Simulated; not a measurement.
# The crystal structure of CsPbCl₃

CsPbCl₃ in the orthorhombic space group Amm2; a = 5.622 Å, b = 7.957 Å and c = 7.952 Å. The picture shows the structure after relaxing cell and atoms with PBEsol.

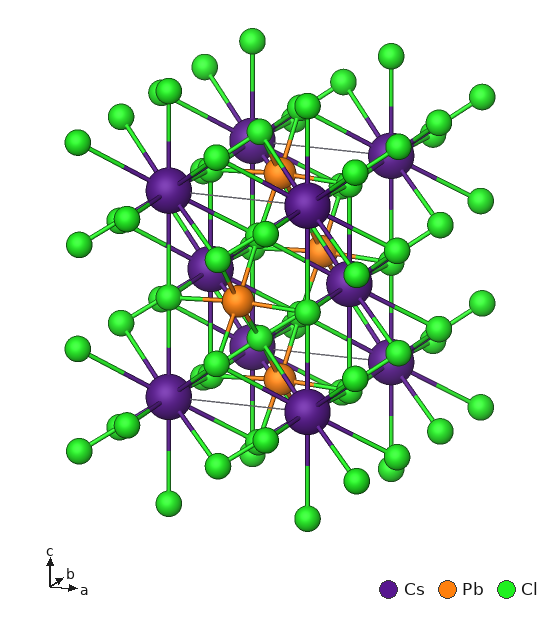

Atoms beyond the cell are drawn where they complete the neighbours of those inside.

## Questions

1. How many Cl atoms surround each Cs, and how are they arranged?
2. By how many Cl atoms is Pb surrounded, and in which shape?
3. And seen from Cl: to which atoms is it bound?

## Answers

1. Twelve Cl, at the corners of a distorted cuboctahedron, 3.84–4.12 Å away.
2. Six Cl, at the corners of an octahedron, 2.81 Å away.
3. To four Cs and two Pb.

The structure was constructed for the calculation and doesn't come from an experiment.

Measured cost: 9.1 s on 8 threads of AMD EPYC 7R43 (Zen 3), shared host (cell relaxation, PBEsol, CsPbCl3, 5 atoms, k-mesh 4×4×4, cutoff 420 eV).
